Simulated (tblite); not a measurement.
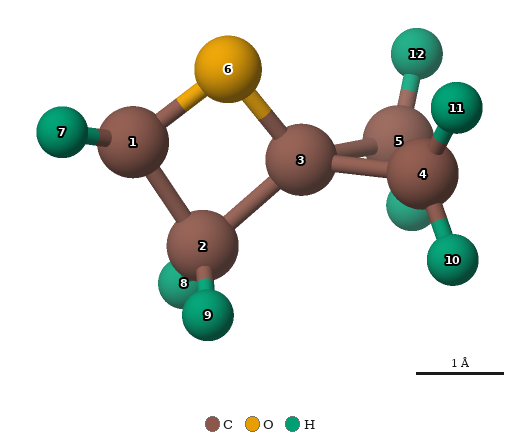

Figure 1. The structure as given in the input (ball-and-stick view, seen at a tilt; atoms are numbered from 1 in the order of the input).

**Frequency calculation, with input and output: C$_{5}$H$_{7}$O**

The run: frequency calculation of C$_{5}$H$_{7}$O, multiplicity 2. Method and program: GFN2-xTB harmonic vibrations, gas phase (tblite 0.8.0).

It belongs to a series of runs on one base structure; here: H removed from sp3 C.

Input file:
```
{"job": {"kind": "ir", "xc": "GFN2-xTB", "basis": "xTB"}, "charge": 0, "multiplicity": 2}
C      1.886871     0.528735     0.331390
C      1.178118    -0.663028    -0.233667
C     -0.055468     0.159564     0.093077
C     -1.334948     0.318085    -0.657690
C     -1.336608    -0.240714     0.742277
O      0.723443     1.264598     0.527533
H      2.785431     1.030817     0.026231
H      1.284896    -1.596294     0.321991
H      1.333392    -0.862251    -1.297867
H     -1.522128    -0.351377    -1.483435
H     -1.708083     1.320000    -0.799682
H     -1.714187     0.386968     1.533783
H     -1.525118    -1.294615     0.878332
```

The first line tells a small driver script what to run in tblite; the rest is the geometry in Å.

Machine: 1 CPU thread, shared host.

Launched with:
```bash
OMP_NUM_THREADS=1 python <driver script> task.json out
```

Log:
```
mode    cm-1     km/mol
  1     178.7      0.39
  2     274.5      1.38
  3     308.3      1.00
  4     454.7      3.18
  5     548.5     38.88
  6     585.5      1.34
  7     790.0      1.07
  8     862.0      0.49
  9     890.5     18.77
 10     899.9      0.93
 11     916.5      4.45
 12     977.2     13.89
 13    1019.3      4.24
 14    1048.9      1.49
 15    1060.2      1.67
 16    1072.7     14.71
 17    1092.4     11.63
 18    1140.2      0.08
 19    1142.0      5.24
 20    1183.7     31.96
 21    1209.6     11.37
 22    1254.6     70.37
 23    1396.5      5.82
 24    1410.8      0.70
 25    1437.9      2.78
 26    1496.9     22.01
 27    2912.8     32.62
 28    2962.1     29.14
 29    3088.5     17.64
 30    3090.8     12.98
 31    3106.4      4.62
 32    3110.8     43.86
 33    3120.7     29.07
```

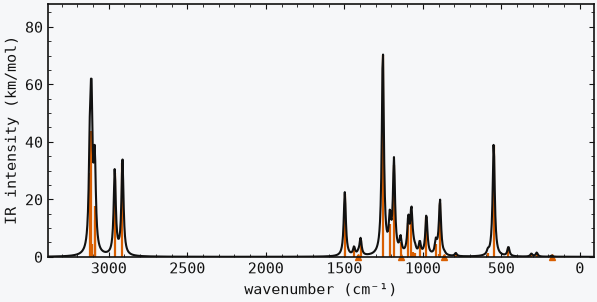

Figure 2. Harmonic infrared spectrum, unscaled: sticks (degenerate modes added up, dark ones marked on the axis) with a Lorentzian envelope of 16 cm⁻¹ full width, scaled to the tallest stick. 33 modes from 179 to 3121 cm⁻¹, none imaginary. The strongest line is at 1255 cm⁻¹ (70 km/mol).

Results in brief:

- outcome: converged
- total energy: −495.6482 eV
- zero-point energy: 65.8240 kcal/mol
- peak memory: 0.17 GiB

The GFN2-xTB harmonic vibrations run behind this (13 atoms in its input) took 0.26 s (wall time) on one thread of Arm Neoverse V1. The machine was shared with other jobs.
